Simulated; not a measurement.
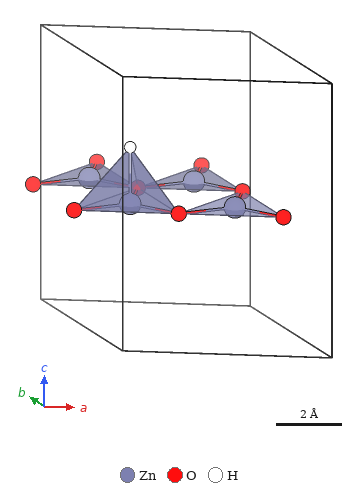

Fig. 1: The structure (polyhedral view of the cell of the calculation, with the vacuum cut short, seen slightly off an axis; polyhedra are completed across the faces of the cell). An atom can appear more than once, as a periodic image.

# Single-point calculation of Zn4HO4

The run: single-point calculation of Zn4HO4 (slab, 9 atoms in the cell). Method and program: DFT, PBE, dispersion d3bj, plane waves, PAW, PAW set soft_1, spin-polarised.

Figures and captions count atoms from 1; the log counts them from 0 in places.

The program's output
```
Engine: dft, aarch64-unknown-linux-gnu
Pseudopotentials: kind: paw
Pseudopotential: Zn, paw, valence charge 12, recommended cutoff 420 eV (normal), [file]
Pseudopotential: O, paw, valence charge 6, recommended cutoff 420 eV (normal), [file]
Pseudopotential: H, paw, valence charge 1, recommended cutoff 420 eV (normal), [file]
Functional definition: PBE
  parameter kappa = 0.804
  parameter beta = 0.06672455060314922
  exchange = pbe_x(kappa = kappa, mu = beta*pi^2/3)
  correlation = pbe_c(beta = beta)
Crystal: 9 atoms, lattice volume = 574.790 Å³
Basis set: ecut = 420 eV, 11127 PW (Γ), exchange–correlation on 90×90×216 points (8 copies of the dense FFT grid, shifted against one another)
Bands: 46, of which v1, the nominal top of the filled ones, is band 37 counted from 1 (36 counted from 0)
Symmetry: 6 space group operations
k-points: 7 of 36 (time reversal used)
Non-local potential: Zn, projectors of the file, l = 0: 2, l = 1: 2, l = 2: 3, l = 3: 1
Non-local potential: O, projectors of the file, l = 0: 2, l = 1: 2, l = 2: 1
Non-local potential: H, projectors of the file, l = 0: 2, l = 1: 1
PAW form: soft (Blöchl's): semilocal exchange-correlation on the pseudo side does not see the compensation charge
PAW one-centre angular grid: Zn, 590 points (default); XC on 64 Gauss nodes
PAW one-centre angular grid: O, 110 points (default); XC on 64 Gauss nodes
PAW one-centre angular grid: H, 110 points (default); XC on 64 Gauss nodes
Initial density: superposition of atomic densities (chi_scale 0.3, normalization cell, long waves kept (reshape's long-wave potential 0.19 eV rms))
Starting moments: Σ|m| = 1 μB on 1 of 9 sites
Initial wavefunctions: pseudopotential atomic-orbital guess
Functional: x = pbe(κ = 0.804, μ = 0.2195149727645171), c = pbe(β = 0.06672455060314922)
SCF iter   1: F=—  HF=-15614.061161 eV  |F-HF|=—  |Δ(HF+E_count)|=         —  Δρ=1.02e-1 (↑9.79e-2 ↓1.02e-1)  dr2=2.09e2  dr2_m=1.49e-1  M=0.839 μB ∫|m|=0.932 μB  β_m=0.30  ethr=3.10e-3  p=-0.015 e·Å  D=-4.82e-3 V/Å  ΔV_dip=0.07 eV  dr2_dipole=5.53e-2  V_vac-E_F(+/−)=2.98/2.91 eV  ⟨swp⟩=7.2  Hψ=3338  notcnv=0  defer=1
efield: sawtooth ramp at fractional position 0.7969 (placed from the atoms, in the widest stretch of the axis that holds none; the zero of the levels goes with the place), width 0.0400; the density the first Hamiltonian is built on has a dipole p = -0.015 e·Å; the dipole correction subtracts the counter field D = -4.82e-3 V/Å, which shifts the + side's vacuum level by +0.07 eV against the − side's; the planar-averaged density in the ramp window peaks in size at 1.9e-5 e/Å³
preconditioner: auto → Resta (q_TF=auto, 1.934 Å⁻¹)  ε∞=1.7  [insulator: Δε(μ)=0.110 eV  Ē_g=15.411 eV  σ=0.050 eV  W_gap=0.65  n_scr=56 (ndim 8)  ℏωp=13.2 eV  f_vac=0.727  D(μ)=4.10/eV (n_scr^D=10)  ε∞_Penn≈1.7  vacuum switching on, ρ_ref=1.7e-2 e/Å³]
spin=Collinear: Resta preconditioning applied to the charge; magnetization (m = ρ↑ − ρ↓) channel mixes plain (no charge-response kernel on spin).
SCF iter   2: F=—  HF=-15563.025382 eV  |F-HF|=—  |Δ(HF+E_count)|=    5.10e1  Δρ=2.34e-2 (↑2.34e-2 ↓2.22e-2)  dr2=9.51e0  dr2_m=2.05e-2  M=1.000 μB ∫|m|=1.015 μB  β_m=1.00  ethr=3.10e-3  p=-0.128 e·Å  D=-4.04e-2 V/Å  ΔV_dip=0.63 eV  dr2_dipole=1.64e-2  V_vac-E_F(+/−)=6.99/6.37 eV  ⟨swp⟩=5.8  Hψ=2239  notcnv=0  defer=20  κ⁻¹=1.0e0(r=1)
SCF iter   3: F=—  HF=-15560.557335 eV  |F-HF|=—  |Δ(HF+E_count)|=    2.47e0  Δρ=1.08e-2 (↑1.08e-2 ↓1.04e-2)  dr2=2.35e0  dr2_m=2.07e-3  M=1.000 μB ∫|m|=1.038 μB  β_m=1.00  ethr=3.10e-3  p=-0.063 e·Å  D=-1.99e-2 V/Å  ΔV_dip=0.31 eV  dr2_dipole=1.46e-3  V_vac-E_F(+/−)=6.27/5.97 eV  ⟨swp⟩=3.0  Hψ=1423  notcnv=0  defer=24  κ⁻¹=1.3e-2(r=2)
SCF iter   4: F=—  HF=-15559.776164 eV  |F-HF|=—  |Δ(HF+E_count)|=   7.81e-1  Δρ=4.39e-3 (↑3.91e-3 ↓4.39e-3)  dr2=1.26e-1  dr2_m=3.02e-3  M=1.000 μB ∫|m|=1.055 μB  β_m=1.20  ethr=3.10e-3  p=-0.024 e·Å  D=-7.59e-3 V/Å  ΔV_dip=0.12 eV  dr2_dipole=1.49e-3  V_vac-E_F(+/−)=5.34/5.22 eV  ⟨swp⟩=3.0  Hψ=1359  notcnv=0  defer=47
Mixer restart at iter 4: flushing history
spin-set hold released at iteration 4 (site moments contracting): the magnetisation degrees of freedom join the quasi-Newton model from the next iteration; the mixer history was flushed
SCF iter   5: F=—  HF=-15559.871608 eV  |F-HF|=—  |Δ(HF+E_count)|=   9.54e-2  Δρ=2.81e-3 (↑2.80e-3 ↓2.81e-3)  dr2=5.83e-2  dr2_m=2.41e-5  M=1.000 μB ∫|m|=1.063 μB  β_m=0.55  ethr=1.73e-4  p=-0.044 e·Å  D=-1.38e-2 V/Å  ΔV_dip=0.21 eV  dr2_dipole=4.85e-4  V_vac-E_F(+/−)=5.33/5.11 eV  ⟨swp⟩=2.1  Hψ=1300  notcnv=0  defer=47
density mixer auto → msr1: gapped (density of states about μ 0.19 of a free-electron gas's, 56 screened modes)
SCF iter   6: F=—  HF=-15560.079513 eV  |F-HF|=—  |Δ(HF+E_count)|=   2.08e-1  Δρ=2.18e-3 (↑2.18e-3 ↓1.90e-3)  dr2=3.54e-2  dr2_m=7.64e-4  M=1.000 μB ∫|m|=1.074 μB  β_m=0.70  ethr=7.99e-5  p=-0.072 e·Å  D=-2.27e-2 V/Å  ΔV_dip=0.35 eV  dr2_dipole=2.86e-5  V_vac-E_F(+/−)=5.13/4.78 eV  ⟨swp⟩=3.1  Hψ=1274  notcnv=0  defer=47
SCF iter   7: F=—  HF=-15560.104453 eV  |F-HF|=—  |Δ(HF+E_count)|=   2.49e-2  Δρ=6.17e-4 (↑3.24e-4 ↓6.17e-4)  dr2=2.23e-3  dr2_m=7.01e-4  M=1.000 μB ∫|m|=1.072 μB  β_m=0.74  ethr=4.85e-5  p=-0.080 e·Å  D=-2.53e-2 V/Å  ΔV_dip=0.39 eV  dr2_dipole=2.66e-5  V_vac-E_F(+/−)=5.19/4.80 eV  ⟨swp⟩=2.1  Hψ=1295  notcnv=0  defer=50
SCF iter   8: F=—  HF=-15560.103397 eV  |F-HF|=—  |Δ(HF+E_count)|=   1.06e-3  Δρ=1.66e-4 (↑1.64e-4 ↓1.66e-4)  dr2=2.94e-4  dr2_m=3.90e-5  M=1.000 μB ∫|m|=1.070 μB  β_m=0.66  ethr=3.06e-6  p=-0.075 e·Å  D=-2.37e-2 V/Å  ΔV_dip=0.37 eV  dr2_dipole=3.82e-9  V_vac-E_F(+/−)=5.16/4.80 eV  ⟨swp⟩=2.0  Hψ=1058  notcnv=0  defer=50
SCF iter   9: F=—  HF=-15560.103264 eV  |F-HF|=—  |Δ(HF+E_count)|=   1.33e-4  Δρ=7.68e-5 (↑5.86e-5 ↓7.68e-5)  dr2=5.82e-5  dr2_m=3.85e-6  M=1.000 μB ∫|m|=1.069 μB  β_m=0.56  ethr=4.03e-7  p=-0.075 e·Å  D=-2.36e-2 V/Å  ΔV_dip=0.37 eV  dr2_dipole=4.95e-8  V_vac-E_F(+/−)=5.16/4.79 eV  ⟨swp⟩=2.1  Hψ=1074  notcnv=0  defer=50
SCF iter  10: F=—  HF=-15560.103241 eV  |F-HF|=—  |Δ(HF+E_count)|=   2.31e-5  Δρ=1.93e-5 (↑1.48e-5 ↓1.93e-5)  dr2=2.51e-6  dr2_m=8.57e-7  M=1.000 μB ∫|m|=1.069 μB  β_m=0.67  ethr=7.98e-8  p=-0.075 e·Å  D=-2.36e-2 V/Å  ΔV_dip=0.37 eV  dr2_dipole=6.91e-8  V_vac-E_F(+/−)=5.16/4.79 eV  ⟨swp⟩=2.0  Hψ=1049  notcnv=0  defer=50
SCF iter  11: F=—  HF=-15560.103242 eV  |F-HF|=—  |Δ(HF+E_count)|=   1.85e-6  Δρ=1.33e-5 (↑1.33e-5 ↓1.08e-5)  dr2=2.60e-6  dr2_m=9.94e-8  M=1.000 μB ∫|m|=1.068 μB  β_m=0.56  ethr=3.44e-9  p=-0.075 e·Å  D=-2.35e-2 V/Å  ΔV_dip=0.36 eV  dr2_dipole=4.37e-9  V_vac-E_F(+/−)=5.15/4.79 eV  ⟨swp⟩=2.0  Hψ=1107  notcnv=0  defer=50
iter 12 did not close the SCF: its close was put off for a magnetic moment that had not settled (scf_convergence_deferred on its scf_iter line)
SCF iter  12: F=-15560.103242 eV  HF=-15560.103242 eV  |F-HF|=6.41e-9  |Δ(HF+E_count)|=   3.07e-7  Δρ=3.74e-6 (↑1.77e-6 ↓3.74e-6)  dr2=6.17e-8  dr2_m=2.87e-8  M=1.000 μB ∫|m|=1.068 μB  β_m=0.59  ethr=1.37e-10  p=-0.075 e·Å  D=-2.35e-2 V/Å  ΔV_dip=0.36 eV  dr2_dipole=5.85e-10  V_vac-E_F(+/−)=5.15/4.79 eV  ⟨swp⟩=12.8  Hψ=4091  notcnv=0
iter 13 did not close the SCF: its close was put off for a magnetic moment that had not settled (scf_convergence_deferred on its scf_iter line)
SCF iter  13: F=-15560.103242 eV  HF=-15560.103242 eV  |F-HF|=2.98e-9  |Δ(HF+E_count)|=   5.00e-8  Δρ=1.15e-6 (↑9.86e-7 ↓1.15e-6)  dr2=5.88e-9  dr2_m=4.40e-9  M=1.000 μB ∫|m|=1.068 μB  β_m=0.67  ethr=8.46e-11  p=-0.075 e·Å  D=-2.35e-2 V/Å  ΔV_dip=0.36 eV  dr2_dipole=1.76e-11  V_vac-E_F(+/−)=5.15/4.79 eV  ⟨swp⟩=4.6  Hψ=2493  notcnv=0
SCF iter  14: F=-15560.103242 eV  HF=-15560.103242 eV  |F-HF|=6.23e-9  |Δ(HF+E_count)|=   8.58e-9  Δρ=7.66e-7 (↑7.66e-7 ↓6.36e-7)  dr2=7.35e-9  dr2_m=5.11e-10  M=1.000 μB ∫|m|=1.068 μB  ethr=8.05e-12  p=-0.075 e·Å  D=-2.35e-2 V/Å  ΔV_dip=0.36 eV  dr2_dipole=8.85e-11  V_vac-E_F(+/−)=5.15/4.79 eV  ⟨swp⟩=2.9  Hψ=2221  notcnv=0
SCF 1 converged in 14 iterations: F = -15560.103242 eV  dr2 = 7.35e-9
  greatest PAW one-centre occupation: 0.988 electrons in one spin orbital (limit 2), on the Zn atom at site 2 (counted from 0), in its partial waves of l = 2
```

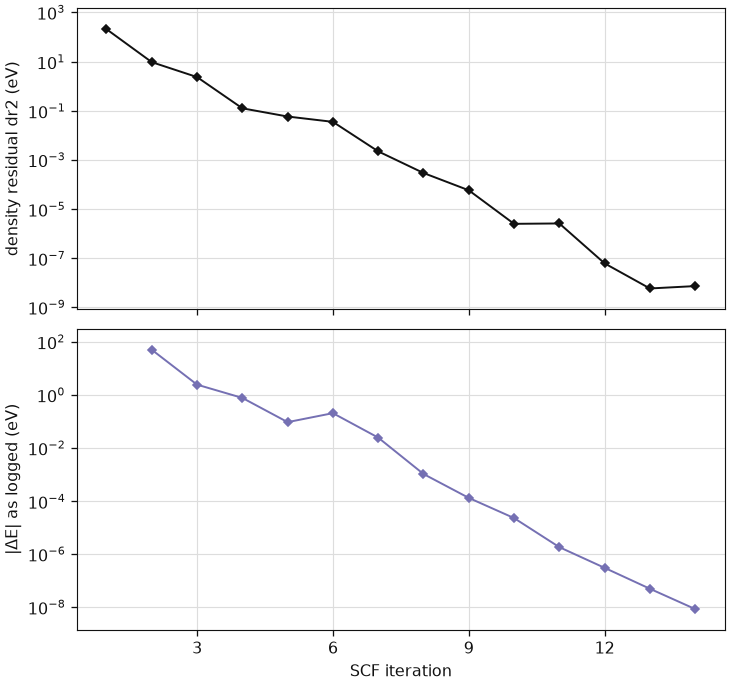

Fig. 2: Convergence of the self-consistent field: density residual dr2 and size of the energy change against the SCF iteration. The residual falls almost steadily, with no more than small rises.

```
SCF converged after 14 iterations
Magnetization: 1.0000 μB (37.0000 up, 36.0000 down)
Absolute magnetization: 1.0724 μB (∫|ρ↑−ρ↓|, with the PAW one-centre terms)
Spin contamination: 0.0046 ħ² per cell (⟨S²⟩ above its minimum at these occupations)
Per-site moments (μB) at R_I (Å): [(0.05835273476604868, 0.7521422221912499), (0.004900075968525303, 0.7792141165869374), (0.004900075968525287, 0.7792141165869373), (0.004900075968525347, 0.7792141165869374), (0.07496311773514365, 0.7792141165869373), (0.07496311773514376, 0.7792141165869374), (0.07496311773514372, 0.7792141165869374), (0.005171527570998301, 0.7792141165869374), (0.4526653369293433, 0.7521422221912499)]
Free energy (F): -15560.103242 eV
Harris-Foulkes:  -15560.103242 eV  (|F-HF|=6.23e-9)
Internal energy: -15560.103242 eV  (E = F + TS)
E sigma→0 (E₀):  -15560.103242 eV
Fermi energy:    -2.885226 eV
Dipole field:    D = -0.023505 V/Å  (p = -0.074662 e·Å, saw-weighted, corrected)
Work function:   Φ+ = 5.1539 eV   Φ− = 4.7896 eV
Levels:          The Fermi level and band energies are counted from a zero that moves with the ramp; work functions are not
--- Per-component energies (eV) ---
  E_band       = -635.191762
  E_kinetic    = 1266.903606
  E_local      = -35750.554574  (includes V_loc(G=0)·N_el)
  E_nonlocal   = 3503.327987
  E_hartree    = 16389.269494
  E_xc         = -602.280746
  E_vxc        = -571.764066  (∫ρ·V_xc dr)
  E_paw        = -8246.651257  (= ΣΔE_a)
  E_vpaw       = -1860.128915  (= ΣTr[D̂ρ^β])
  E_aug_tail   = 0.001306  (compensation charges beyond the density's cutoff)
  E_efield     = 0.000877  (sawtooth field / dipole correction)
  E_vefield    = -1.519694  (∫n·V_field dr)
  E_ewald      = 7880.587025
  E_disp       = -0.706961  (pairwise vdW)
  E_smearing   = -0.000000  (= −TS)
  E_closure    = -0.000000  (closes the sum)
  Σ components = -15560.103242   (vs F -15560.103242, Δ=0.00e0)
--- Forces (eV/Å), atoms counted from 1 ---
  atom   1  Zn     0.00000000    -0.00000000     0.65774316
  atom   2  Zn    -0.03180493    -0.01836259     0.05215553
  atom   3  Zn    -0.00000000     0.03672517     0.05215553
  atom   4  Zn     0.03180493    -0.01836259     0.05215553
  atom   5  O      0.23929544    -0.13815729    -0.25917293
  atom   6  O     -0.00000000     0.27631458    -0.25917293
  atom   7  O     -0.23929544    -0.13815729    -0.25917293
  atom   8  O      0.00000000     0.00000000    -0.04117326
  atom   9  H      0.00000000    -0.00000000     0.00449120
  max |Σ_I F_I| component: 8.89e-6 eV/Å
--- Band table (eV; the first three rows and the last of 14) ---
  k-point 0 ↑: bands = ["-20.8563", "-20.3723", "-20.3723", "-20.2881", "-9.4814", "-9.4814", "-9.3207", "-9.2378", "-9.2378", "-8.6269", "-8.6269", "-8.5946", "-8.5663", "-8.5663", "-8.5431", "-8.5209", "-8.1365", "-8.1365", "-8.0872", "-8.0564", "-8.0564", "-7.9741", "-7.8984", "-7.8984", "-7.4574", "-7.0454", "-7.0454", "-6.1230", "-5.1842", "-5.1842", "-5.1729", "-4.5965", "-4.2909", "-4.2909", "-3.9244", "-3.3003", "-3.3003", "-1.1461", "1.3825", "1.8086", "2.7716", "2.7716", "2.8199", "3.0055", "3.0055", "3.0490"]
  k-point 1 ↑: bands = ["-20.8242", "-20.3990", "-20.3732", "-20.2975", "-9.4958", "-9.4349", "-9.3491", "-9.2661", "-9.2318", "-8.6454", "-8.6191", "-8.6167", "-8.5834", "-8.5480", "-8.5254", "-8.5172", "-8.1599", "-8.1385", "-8.0994", "-8.0937", "-8.0589", "-7.9949", "-7.9017", "-7.8968", "-7.3451", "-6.9832", "-6.8227", "-6.0149", "-5.3619", "-5.3391", "-5.0381", "-4.6619", "-4.3291", "-4.2939", "-3.9881", "-3.5208", "-3.4200", "-0.8439", "1.4526", "1.9476", "2.3295", "2.7962", "2.8101", "2.8642", "3.0000", "3.1774"]
  k-point 2 ↑: bands = ["-20.7360", "-20.4846", "-20.3748", "-20.3081", "-9.5213", "-9.4493", "-9.3024", "-9.2658", "-9.2193", "-8.8509", "-8.6170", "-8.5970", "-8.5512", "-8.5048", "-8.4808", "-8.4763", "-8.2539", "-8.1527", "-8.1482", "-8.1028", "-8.0635", "-8.0114", "-7.9110", "-7.8928", "-7.1233", "-6.7991", "-6.2668", "-5.8281", "-5.7166", "-5.6336", "-4.8975", "-4.6721", "-4.5493", "-4.2991", "-4.2913", "-3.7463", "-3.6626", "-0.1952", "1.4053", "1.7603", "2.3619", "2.5078", "2.8231", "2.8586", "2.9885", "3.4921"]
  k-point 6 ↓: bands = ["-20.4514", "-20.4465", "-20.4463", "-20.1875", "-9.4573", "-9.4479", "-9.4408", "-8.9988", "-8.9419", "-8.9374", "-8.9255", "-8.5624", "-8.4473", "-8.4177", "-8.4152", "-8.2208", "-8.1860", "-8.1783", "-8.1195", "-8.0922", "-8.0795", "-7.9893", "-7.9887", "-7.4059", "-7.0361", "-7.0103", "-5.7257", "-5.5512", "-5.5406", "-4.9356", "-4.7697", "-4.7610", "-4.6206", "-4.6193", "-4.6103", "-3.9684", "-1.8446", "0.9910", "1.0053", "1.3713", "2.1631", "2.1755", "3.1254", "3.5163", "3.5878", "3.5886"]
```

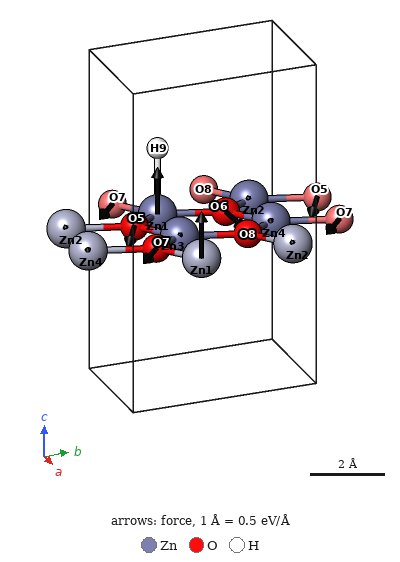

Fig. 3: Forces on the atoms as black arrows (ball-and-stick view of the cell of the calculation, with the vacuum cut short, seen slightly off an axis; neighbours outside the cell are drawn fainter; atoms are numbered from 1 in the order of the input); the smallest are left out. The largest act on Zn1 (0.66 eV/Å); O5, O6, O7 (0.38 eV/Å). The geometry is not a stationary point of this energy.

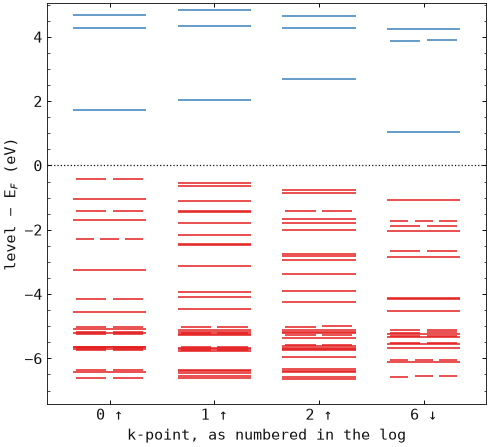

Fig. 4: Kohn–Sham levels near the Fermi level (dotted) at the few k-points that the log prints; levels within 0.02 eV of each other stand side by side. Among these points the highest filled and lowest empty levels are 1.46 eV apart; the gap on the full mesh, 0.70 eV, has an edge at a point that isn't printed.

The run was set up as follows.

Input
```yaml
crystal:
  lattice:
    - [6.5437015268, 0.0, 0.0]
    - [-3.2718507634, 5.667011757, 0.0]
    - [0.0, 0.0, 15.5]
  atoms:
    - { symbol: Zn, position: [0.1666666667, 0.3333333333, 0.2580645161] }
    - { symbol: Zn, position: [0.1666666667, 0.8333333333, 0.2580645161] }
    - { symbol: Zn, position: [0.6666666667, 0.3333333333, 0.2580645161] }
    - { symbol: Zn, position: [0.6666666667, 0.8333333333, 0.2580645161] }
    - { symbol: O, position: [0.3333333333, 0.1666666667, 0.2580645161] }
    - { symbol: O, position: [0.3333333333, 0.6666666667, 0.2580645161] }
    - { symbol: O, position: [0.8333333333, 0.1666666667, 0.2580645161] }
    - { symbol: O, position: [0.8333333333, 0.6666666667, 0.2580645161] }
    - { symbol: H, position: [0.1666666667, 0.3333333333, 0.3757016183], spin: 1.0 }
basis:
  ecutwfc: 420
  ecutrho_ratio: 4
kpoints:
  mp_grid: { grid: [6, 6, 1] }
hamiltonian:
  xc: pbe
  pseudopotentials: { kind: paw, paw: { folder: soft_1 } }
  dispersion: d3bj
scf:
  occupations: { method: gaussian, width: 0.05 }
  initial_density: { chi_scale: 0.3 }
output:
  forces: true
  eigenvalues: true
magnetization:
  spin_polarized: true
efield:
  axis: 3
  dipole_correction: true
  ramp_width: 0.04
```

Run as:
```bash
dft run input.yaml --threads 4 --pin off --max-ram 12288MiB --backend cpu --events-out ev --progress --plain --runs-dir out
```

Key numbers

| quantity | value |
| --- | --- |
| outcome | converged |
| electrons treated | 73 |
| free energy | −15560.1032 eV |
| Fermi energy | −2.885 eV |
| gap on the k-point mesh | 0.70 eV |
| net moment of the cell | 1.00 μB |
| integrated absolute moment | 1.07 μB |
| largest force (length of the vector) | 0.658 eV/Å |
| hardware | 4 threads of Arm Neoverse N1, 98 GiB of memory available, shared host |
| wall time | 26 s (CPU time 1.7 min) |
| peak memory | 1.1 GiB |

Notes

Settings chosen away from the usual ones: basis.ecutrho_ratio set to 4; scf.initial_density.chi_scale set to 0.3.
